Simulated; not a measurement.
# Ligand exchange: C3H10AlN + Cd(CH3)(SH) → C3H9AlS + Cd(CH3)(NH2)

Species: C3H10AlN `C[CH](C)[AlH][NH2]`, singlet; Cd(CH3)(SH), singlet; C3H9AlS `C[CH](C)[AlH][SH]`, singlet; Cd(CH3)(NH2), singlet. The partners trade NH2 for SH: Al–NH2 and Cd–SH bonds give way to Al–SH and Cd–NH2.

Shapes, held fixed at every level: PBE0-D4/def2-TZVP. Flexible molecules stand in one conformer, not always the lowest. Programs: an electronic-structure code. Electronic energies: no zero-point or thermal term.

```csv
level,kind,ΔE (kJ/mol),less CCSD(T)/def2-TZVPP
HF/def2-SVP,Hartree–Fock,+102.4,+27.5
HF/def2-TZVPP,Hartree–Fock,+98.9,+24.0
PBE-D4/def2-TZVPP,GGA,+71.3,-3.6
r2SCAN-D4/def2-TZVPP,meta-GGA,+77.9,+3.0
PBE0-D4/def2-TZVPP,global hybrid,+77.7,+2.8
wB97X-V/def2-TZVPP,range-separated hybrid,+79.3,+4.4
CCSD/def2-TZVPP,coupled cluster or CI,+78.6,+3.7
CCSD(T)/def2-TZVPP,coupled cluster or CI,+74.9,0.0
```

The highest level, CCSD(T)/def2-TZVPP, gives ΔE = +74.9 kJ/mol; the levels span +71.3 to +102.4. The column of differences is taken from that level and isn't an error. No measured value is set beside it here. For atoms past krypton def2 sets carry core potentials with scalar relativity. Correlated rows may include outer-core shells of Cd, which these sets cover unevenly.

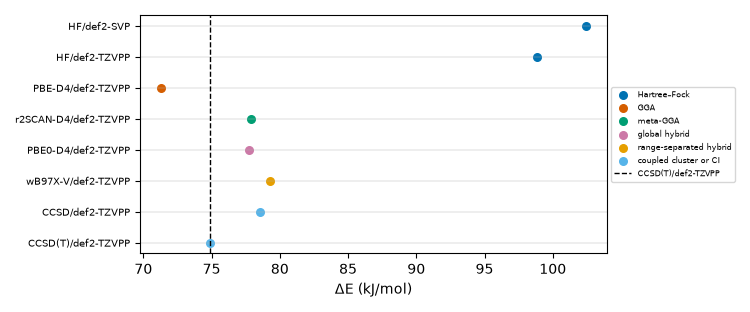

The values of the table, level by level.

Timing: 26 timed runs behind this (inputs of 7 to 15 atoms) took 1.1 s to 15 min of wall time each (median 8 s), on 2 to 4 threads of AMD EPYC 7R13 or Arm Neoverse V1 (where recorded), plus one NVIDIA H100 GPU for 6 of the runs. Some hosts and some GPUs were shared, and the program was a development build.
